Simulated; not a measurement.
# GeSb2Te4: relaxing cell and atoms

The task, for GeSb2Te4: one run (relaxing cell and atoms).

Program: an electronic-structure code. Level of theory: DFT LDA, scalar-relativistic, plane waves, PAW. These are calculated values, not measurements.

## (1) The structure to begin with

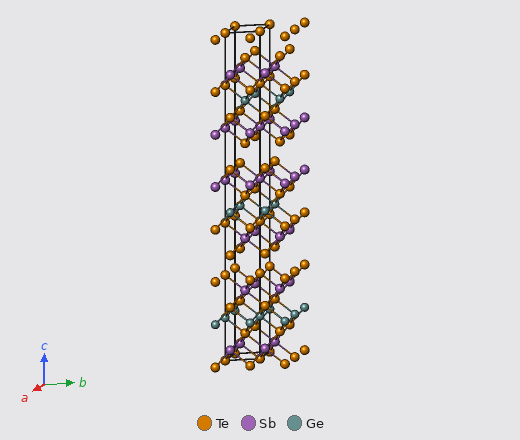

Start, viewed slightly off an axis; tellurium orange, antimony purple, germanium teal. 2×2×1 cells are drawn. Atoms on the faces are drawn again on the opposite ones. The cell drawn here is the conventional one.

Coordinates:

```cif
data_structure
_symmetry_space_group_name_H-M 'R-3m:H'
_symmetry_Int_Tables_number 166
_cell_length_a 4.2400
_cell_length_b 4.2400
_cell_length_c 39.5100
_cell_angle_alpha 90.000
_cell_angle_beta 90.000
_cell_angle_gamma 120.000
_cell_volume 615.13
loop_
_atom_site_label
_atom_site_type_symbol
_atom_site_symmetry_multiplicity
_atom_site_Wyckoff_symbol
_atom_site_fract_x
_atom_site_fract_y
_atom_site_fract_z
_atom_site_occupancy
Te1 Te 6 c 0.00000 0.00000 0.36940 1
Sb1 Sb 6 c 0.00000 0.00000 0.07960 1
Te2 Te 6 c 0.66667 0.33333 0.12313 1
Ge1 Ge 3 b 0.33333 0.66667 0.16667 1
```

## (2) Relaxing cell and atoms: GeSb2Te4, no spin

Contents of input.yaml:

```yaml
crystal:
  lattice:
    - [4.24, 0.0, 0.0]
    - [-2.12, 3.671947712, 0.0]
    - [-2.12, 1.2239825707, 13.17]
  atoms:
    - { symbol: Te, position: [0.0, 0.0, 0.0] }
    - { symbol: Sb, position: [0.7101999494, 0.2898000506, 0.1305998481] }
    - { symbol: Te, position: [0.4203998988, 0.5796001012, 0.2611996963] }
    - { symbol: Ge, position: [0.1305998481, 0.8694001519, 0.3917995444] }
    - { symbol: Te, position: [0.8407997975, 0.1592002025, 0.5223993926] }
    - { symbol: Sb, position: [0.5509997469, 0.4490002531, 0.6529992407] }
    - { symbol: Te, position: [0.2611996963, 0.7388003037, 0.7835990888] }
scf:
  occupations: { method: gaussian, width: 0.02 }
  n_extra_bands: 8
output:
  forces: true
  stress: true
  eigenvalues: true
  write_density: true
  write_potential: true
  elf: true
  volumetric_format: npy
kpoints:
  mp_grid: { grid: [9, 9, 3] }
hamiltonian:
  xc: lda
relax:
  f_tol: 0.003
  max_steps: 80
  cell: { stress_tol: 0.03 }
```

On the command line:

```console
dft run input.yaml --threads 8 --pin off --max-ram 24576MiB --backend cpu --events-out ev --progress --plain --runs-dir out
```

What it wrote:

```text
Warning: crystal.symmetry: narrowed to the stabiliser of the k-point mesh — unitary ops 12 → 4; excluded 8 operations that carry a point of the 9×9×3 mesh (shift [0, 0, 0]) off the mesh (the run samples exactly the mesh kpoints.mp_grid names, as under crystal.symmetry.detect: false, and its converged state has the mesh's symmetry, not the crystal's; ε∞, the Born charges and the force constants of a linear response (`dielectric:` by the response, `phonons.method: dfpt`) are averaged over those of the crystal's operations that the state keeps within a tolerance, where `mesh_tensors`, `unaveraged_element` or `gamma_mean_max_change_ev_ang2` stands beside them; a row that `dielectric.field_direction` solves alone is averaged likewise, with nothing beside; a Γ-centred mesh of equal divisions is mapped onto itself by every operation and keeps the whole group, as does a half-shifted one under kpoints.further_shifts: images)
Warning: RAYON_NUM_THREADS=8 ignored (pool sized by the plan → 8); use --threads N
scf.n_extra_bands = 8 over 54 filled bands (N_el = 108.0): the run solves 62 bands
Engine: dft, x86_64-unknown-linux-gnu
Pseudopotentials: kind: paw
Pseudopotential: Te, paw, valence charge 16, recommended cutoff 420 eV (normal), Te.paw
Pseudopotential: Sb, paw, valence charge 15, recommended cutoff 420 eV (normal), Sb.paw
Pseudopotential: Ge, paw, valence charge 14, recommended cutoff 420 eV (normal), Ge.paw
Functional definition: SPW92
  exchange = slater_x
  correlation = pw_c
Crystal: 7 atoms, lattice volume = 205.044 Å³
Basis set: ecut = 420 eV, 4011 PW (Γ)
Bands: 62, of which v1, the nominal top of the filled ones, is band 54 counted from 1 (53 counted from 0)
Symmetry: 4 space group operations
k-points: 70 of 243
Non-local potential: Te, projectors of the file, l = 0: 2, l = 1: 2, l = 2: 2, l = 3: 2
Non-local potential: Sb, projectors of the file, l = 0: 2, l = 1: 2, l = 2: 2, l = 3: 2
Non-local potential: Ge, projectors of the file, l = 0: 2, l = 1: 2, l = 2: 3, l = 3: 1
PAW form: soft (Blöchl's): semilocal exchange-correlation on the pseudo side does not see the compensation charge
PAW frozen core: Te, regenerated for the run's functional, and the local potential with it (the file was generated under x = pbe(κ = 0.804, μ = 0.2195149727645171), c = pbe(β = 0.06672455060314922))
PAW frozen core: Sb, regenerated for the run's functional, and the local potential with it (the file was generated under x = pbe(κ = 0.804, μ = 0.2195149727645171), c = pbe(β = 0.06672455060314922))
PAW frozen core: Ge, regenerated for the run's functional, and the local potential with it (the file was generated under x = pbe(κ = 0.804, μ = 0.2195149727645171), c = pbe(β = 0.06672455060314922))
PAW one-centre angular grid: Te, 590 points (default); XC on 64 Gauss nodes
PAW one-centre angular grid: Sb, 590 points (default); XC on 64 Gauss nodes
PAW one-centre angular grid: Ge, 590 points (default); XC on 64 Gauss nodes
Initial density: superposition of atomic densities (neutral atoms: chi_scale 0, normalization atom), corrected by the library's trained network
Initial wavefunctions: pseudopotential atomic-orbital guess
Functional: x = slater, c = lda
SCF iter   1: F=—  HF=-44196.685143 eV  |F-HF|=—  |Δ(HF+E_count)|=         —  Δρ=5.37e-3  dr2=2.46e-2  ethr=1.77e-3  ⟨swp⟩=7.2  Hψ=16746  notcnv=0
preconditioner: auto → Resta (q_TF=auto, 2.452 Å⁻¹)  ε∞=5.1  [insulator: Δε(μ)=0.403 eV  Ē_g=7.924 eV  σ=0.020 eV  W_gap=1.00  n_scr=58 (ndim 8)  ℏωp=16.0 eV  f_vac=0.015  D(μ)=0.00/eV (n_scr^D=0)  ε∞_Penn≈5.1]
SCF iter   2: F=—  HF=-44196.672633 eV  |F-HF|=—  |Δ(HF+E_count)|=   1.25e-2  Δρ=2.89e-3  dr2=7.71e-3  ethr=2.28e-5  ⟨swp⟩=2.1  Hψ=7242  notcnv=0  defer=178
SCF iter   3: F=—  HF=-44196.670235 eV  |F-HF|=—  |Δ(HF+E_count)|=   2.40e-3  Δρ=5.12e-4  dr2=3.13e-3  ethr=7.14e-6  ⟨swp⟩=2.0  Hψ=7523  notcnv=0  defer=178
SCF iter   4: F=—  HF=-44196.669862 eV  |F-HF|=—  |Δ(HF+E_count)|=   3.73e-4  Δρ=2.41e-4  dr2=4.41e-4  ethr=2.90e-6  ⟨swp⟩=2.0  Hψ=5728  notcnv=0  defer=178
SCF iter   5: F=—  HF=-44196.669798 eV  |F-HF|=—  |Δ(HF+E_count)|=   6.38e-5  Δρ=1.13e-4  dr2=1.27e-4  ethr=4.08e-7  ⟨swp⟩=2.0  Hψ=7240  notcnv=0  defer=178
SCF iter   6: F=—  HF=-44196.669777 eV  |F-HF|=—  |Δ(HF+E_count)|=   2.13e-5  Δρ=5.89e-5  dr2=1.95e-5  ethr=1.17e-7  ⟨swp⟩=2.0  Hψ=5507  notcnv=0  defer=178
SCF iter   7: F=—  HF=-44196.669683 eV  |F-HF|=—  |Δ(HF+E_count)|=   9.40e-5  Δρ=1.98e-5  dr2=1.29e-6  ethr=1.81e-8  ⟨swp⟩=2.7  Hψ=6744  notcnv=0  defer=178
SCF iter   8: F=-44196.669683 eV  HF=-44196.669683 eV  |F-HF|=3.99e-8  |Δ(HF+E_count)|=   3.35e-7  Δρ=4.47e-6  dr2=8.00e-8  ethr=9.26e-11  ⟨swp⟩=13.0  Hψ=33920  notcnv=0
SCF 1 converged in 8 iterations: F = -44196.669683 eV  dr2 = 8.00e-8
relax step   1: F+E_penalty+E_count = -44196.66968282 eV  Δ(F+E_penalty+E_count) = +0.000e0 eV  max|allowed force component| = 1.091e0 eV/Å  Δτ_max = 0.0000 Å  P = +0.930 GPa  Ω = 205.044 Å³  (8 SCF iters, dr2 threshold 1.00e-7 eV, accepted)
[... from here on, the SCF cycles and remarks between the steps are left out ...]
relax step   2: F+E_penalty+E_count = -44196.79163973 eV  Δ(F+E_penalty+E_count) = -1.220e-1 eV  max|allowed force component| = 7.357e-1 eV/Å  Δτ_max = 0.1942 Å  P = -0.903 GPa  Ω = 209.649 Å³  energy of the carried Pulay correction = -1.077e-3 eV  (7 SCF iters, dr2 threshold 7.00e-7 eV, accepted)
relax step   3: F+E_penalty+E_count = -44196.91871521 eV  Δ(F+E_penalty+E_count) = -1.271e-1 eV  max|allowed force component| = 9.127e-2 eV/Å  Δτ_max = 0.1089 Å  P = -0.343 GPa  Ω = 205.138 Å³  energy of the carried Pulay correction = -2.222e-5 eV  (6 SCF iters, dr2 threshold 7.00e-7 eV, accepted)
relax step   4: F+E_penalty+E_count = -44196.92303254 eV  Δ(F+E_penalty+E_count) = -4.317e-3 eV  max|allowed force component| = 2.809e-2 eV/Å  Δτ_max = 0.0246 Å  P = +0.058 GPa  Ω = 203.893 Å³  energy of the carried Pulay correction = +2.730e-4 eV  (6 SCF iters, dr2 threshold 7.00e-7 eV, accepted)
relax step   5: F+E_penalty+E_count = -44196.92361637 eV  Δ(F+E_penalty+E_count) = -5.838e-4 eV  max|allowed force component| = 3.428e-3 eV/Å  Δτ_max = 0.0083 Å  P = +0.007 GPa  Ω = 203.904 Å³  energy of the carried Pulay correction = +2.704e-4 eV  (6 SCF iters, dr2 threshold 6.77e-8 eV, accepted)
relax step   6: F+E_penalty+E_count = -44196.92362689 eV  Δ(F+E_penalty+E_count) = -1.051e-5 eV  max|allowed force component| = 5.726e-3 eV/Å  Δτ_max = 0.0022 Å  P = -0.010 GPa  Ω = 203.901 Å³  energy of the carried Pulay correction = +2.711e-4 eV  (6 SCF iters, accepted)
relax step   7: F+E_penalty+E_count = -44196.92363823 eV  Δ(F+E_penalty+E_count) = -1.134e-5 eV  max|allowed force component| = 3.130e-4 eV/Å  Δτ_max = 0.0009 Å  P = -0.000 GPa  Ω = 203.881 Å³  energy of the carried Pulay correction = +2.760e-4 eV  (6 SCF iters, dr2 threshold 2.05e-9 eV, accepted)
relax step   8: F+E_penalty+E_count = -44196.92337561 eV  Δ(F+E_penalty+E_count) = +2.626e-4 eV  max|allowed force component| = 3.188e-4 eV/Å  Δτ_max = 0.0000 Å  P = -0.000 GPa  Ω = 203.881 Å³  stress off target by 7.02e-4 GPa  SCF on the basis re-selected at this cell (its energy is not comparable with the rows above)  (9 SCF iters)
basis re-selected at this cell: Δ(F+E_penalty+E_count) = +2.626e-4 eV, ΔP = -0.000 GPa vs the last step (what re-selecting the basis moved, of the pressure what is left beyond the Pulay correction that the steps carried, after the strain that the cell walked since its last selection, with what the two solves' SCF thresholds leave and, on support functions, any second-order correction that the steps lacked; it is no measure of the basis error at this ecutwfc). This SCF's stress stands 7.02e-4 GPa from its target on what of the cell is left free (relax.cell.stress_tol is 3.00e-2 GPa) and its largest allowed force component is 3.19e-4 eV/Å (relax.f_tol is 3.00e-3 eV/Å): within both
SCF converged after 9 iterations
Free energy (F): -44196.923376 eV
Harris-Foulkes:  -44196.923376 eV  (|F-HF|=0.00e0)
Internal energy: -44196.923376 eV  (E = F + TS)
E sigma→0 (E₀):  -44196.923376 eV
Fermi energy:    10.019847 eV
--- Per-component energies (eV) ---
  E_band       = -1469.142075
  E_kinetic    = 1255.585447
  E_local      = -10447.111740  (includes V_loc(G=0)·N_el)
  E_nonlocal   = -71.146676
  E_hartree    = 5649.062262
  E_xc         = -848.543461
  E_vxc        = -681.716713  (∫ρ·V_xc dr)
  E_paw        = -28826.524350  (= ΣΔE_a)
  E_vpaw       = -2822.876397  (= ΣTr[D̂ρ^β])
  E_aug_tail   = -0.000519  (compensation charges beyond the density's cutoff)
  E_ewald      = -10913.984956
  E_core_change = 5.740618  (= ΣΔE_core)
  E_smearing   = -0.000000  (= −TS)
  E_closure    = -0.000000  (closes the sum)
  Σ components = -44196.923376   (vs F -44196.923376, Δ=0.00e0)
--- Forces (eV/Å), atoms counted from 1 ---
  atom   1  Te     0.00000577    -0.00000333    -0.00016837
  atom   2  Sb    -0.00000914     0.00000528     0.00031881
  atom   3  Te    -0.00000057     0.00000033    -0.00012849
  atom   4  Ge     0.00000000     0.00000000     0.00000000
  atom   5  Te     0.00000057    -0.00000033     0.00012849
  atom   6  Sb     0.00000914    -0.00000528    -0.00031881
  atom   7  Te    -0.00000577     0.00000333     0.00016837
  max |Σ_I F_I| component: 0.00e0 eV/Å
--- Stress (GPa, compression-positive) ---
       -0.000670      -0.000019      -0.000013
       -0.000019      -0.000691       0.000008
       -0.000013       0.000008       0.000253
  P = ⅓ Tr σ = -0.0004 GPa (-0.004 kbar)
--- Band table (eV; the first three rows and the last of 70) ---
  k-point 0: bands = ["-27.1655", "-27.1653", "-27.1584", "-27.1560", "-27.1555", "-27.1555", "-27.1542", "-27.1540", "-27.1524", "-27.1524", "-26.9897", "-26.9897", "-26.9894", "-26.9893", "-26.9887", "-26.9885", "-26.9738", "-26.9738", "-26.9735", "-26.9735", "-19.6571", "-19.6571", "-19.6570", "-19.6570", "-19.6531", "-19.6531", "-19.6509", "-19.6509", "-19.6508", "-19.6508", "-15.0958", "-15.0957", "-15.0878", "-15.0869", "-15.0869", "-3.7379", "-3.2022", "-2.8590", "-1.6572", "0.5284", "2.2324", "3.4890", "7.2257", "7.7422", "7.7444", "7.8394", "7.8422", "7.8849", "8.3313", "8.3335", "8.3797", "8.3815", "8.9582", "9.7191", "10.4468", "10.4481", "10.6128", "10.6560", "10.6572", "10.9286", "12.2633", "12.4043"]
[... 3 lines left out ...]
--- Relaxed structure (7 steps of the walk, 7 accepted, 1 SCFs on fresh bases) ---
  F+E_penalty+E_count = -44196.92337561 eV   max|allowed force component| = 3.188e-4 eV/Å   (the final SCF, on the basis selected at the relaxed cell)
  cell:  # Å, volume = 203.8806 Å³
    - [4.216641030250956, -0.0005760509482149907, 0.000242979248401808]
    - [-2.1088193898805065, 3.651430225363007, -0.00024297925302198207]
    - [-2.10773208107335, 1.2168996844040674, 13.242657235542017]
  atoms:
    - { symbol: Te, position: [-0.003490966489781205, 0.0034909664897811985, -0.010432386791369055] }
    - { symbol: Sb, position: [0.7061578385788222, 0.2938421614211781, 0.11852893436868663] }
    - { symbol: Te, position: [0.4224999537559052, 0.5775000462440948, 0.26756627175219744] }
    - { symbol: Ge, position: [0.1305998481428572, 0.8694001518571428, 0.39179954441428566] }
    - { symbol: Te, position: [0.838699742529809, 0.1613002574701908, 0.516032817076374] }
    - { symbol: Sb, position: [0.5550418577068923, 0.4449581422931077, 0.6650701544598848] }
    - { symbol: Te, position: [0.26469066277549524, 0.7353093372245044, 0.7940314756199401] }
```

Run time: 41 s. Hardware: 8 threads of Intel Xeon Platinum 8488C (Sapphire Rapids), shared host; peak memory 1.3 GiB.

Step by step:

| step | E - E(step 1) (eV/cell) | largest force component (eV/Å) | pressure (GPa) | volume (Å³) |
| --- | --- | --- | --- | --- |
| 1 | 0.0000 | 1.0908 | 0.93 | 205.04 |
| 2 | -0.1220 | 0.7357 | -0.90 | 209.65 |
| 3 | -0.2490 | 0.0913 | -0.34 | 205.14 |
| 4 | -0.2533 | 0.0281 | 0.06 | 203.89 |
| 5 | -0.2539 | 0.0034 | 0.01 | 203.90 |
| 6 | -0.2539 | 0.0057 | -0.01 | 203.90 |
| 7 | -0.2540 | 0.0003 | 0.00 | 203.88 |
| 8 | -0.2537 | 0.0003 | 0.00 | 203.88 |

Step 1 is the start. Step 8 repeats the geometry before it on a plane-wave basis chosen anew for that cell, so its energy need not be comparable with the rows above.

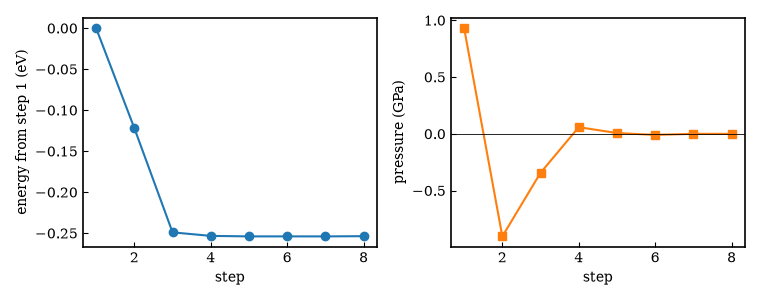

Energy and pressure along the relaxation.

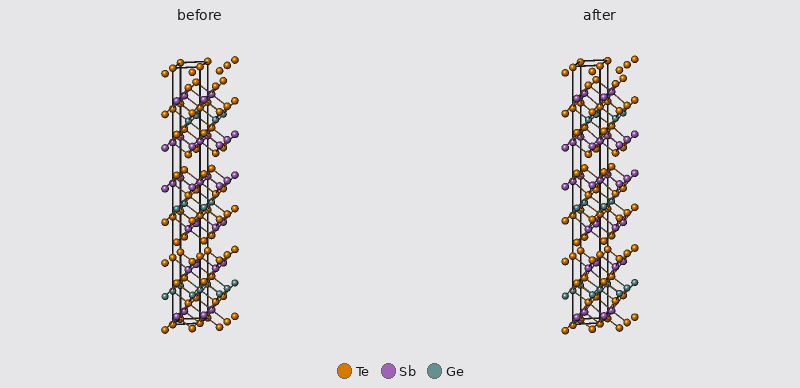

Before and after, at one scale.

Lengths and angles in the start's conventional setting:

|  | before | after | change |
| --- | --- | --- | --- |
| a (Å) | 4.240 | 4.217 | -0.6 % |
| b (Å) | 4.240 | 4.217 | -0.6 % |
| c (Å) | 39.510 | 39.728 | +0.6 % |
| γ (°) | 120.00 | 120.02 | 0.0 % |
| volume (Å³/atom) | 29.29 | 29.13 | -0.6 % |
| shortest distance (Å) | 2.992 | 2.938 | -1.8 % |
| space group (0.01 Å) | R-3m | R-3m | same |

Axes a, b and c in the maps are those of this run's conventional cell (a, b, c = 4.217, 4.217, 39.728 Å).

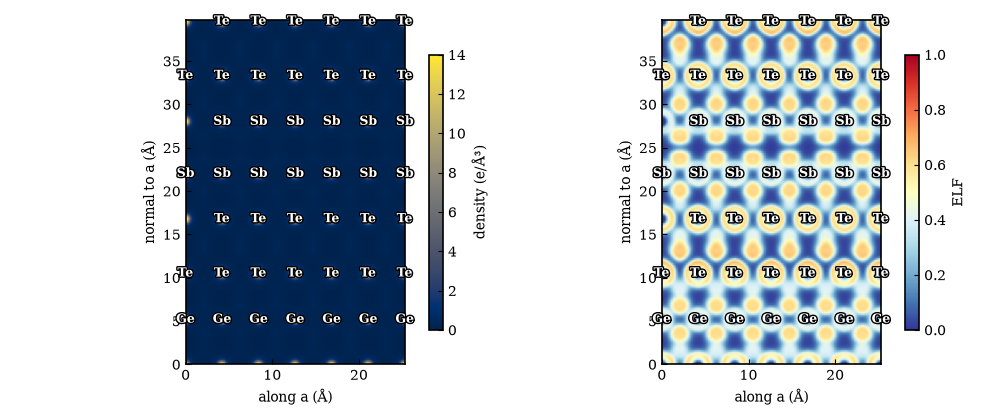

Density (left) and ELF (right) in a lattice plane of the grid's cell (edges 4.22 and 39.73 Å, at 0.000 of the third edge), which holds Te and Sb and Ge. Only atoms in the plane are labelled; the density scale stops at 14.00 e/Å³. Both are smooth fields of the valence electrons: close to the nuclei they are not physical.

Outside the cores ELF peaks at 0.68 beside Te, off the lines to its neighbours, 1.3 Å from Te; 0.65 on the Te–Sb line, 1.3 Å from Te; 0.63 on the Te–Ge line, 1.2 Å from Te.

## (3) Results

| step | volume (Å³/atom) | pressure (GPa) | energy (eV) | gap on the mesh (eV) | time |
| --- | --- | --- | --- | --- | --- |
| 2 | 29.13 | 0.0 | -44196.923 | 0.24 | 41 s |

| quantity | value |
| --- | --- |
| relaxed cell, step 2 (conventional) | a = 4.217 Å, b = 4.217 Å, c = 39.728 Å, α = 90.00°, β = 90.00°, γ = 120.00° |

What this shows: Spin-orbit coupling is left out, which matters for the bands of Sb, Te.
